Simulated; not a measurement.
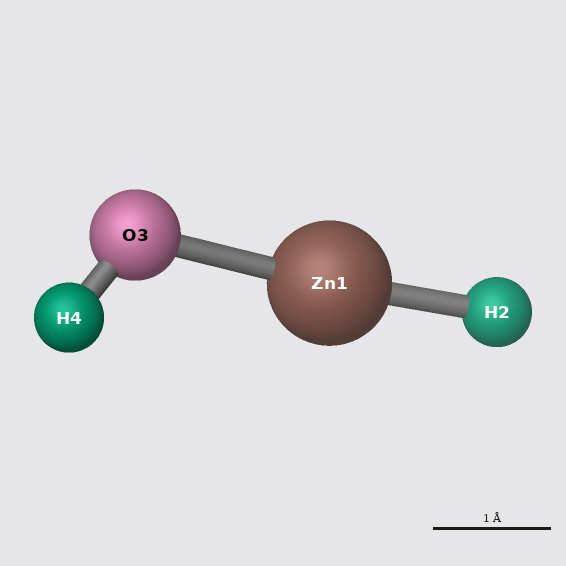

Numbered structure. The geometry was computed by an optimisation with PBE0-D4/def2-TZVP.

What are the angles H2–Zn1–O3, Zn1–O3–H4?

| angle | degrees |
| --- | --- |
| H2–Zn1–O3 | 176.0 |
| Zn1–O3–H4 | 117.8 |

The PBE0-D4/def2-TZVP relaxation behind this (4 atoms in its input) took 3.9 s on 4 threads of Arm Neoverse V2. The host was shared with other jobs. The program was a development build.
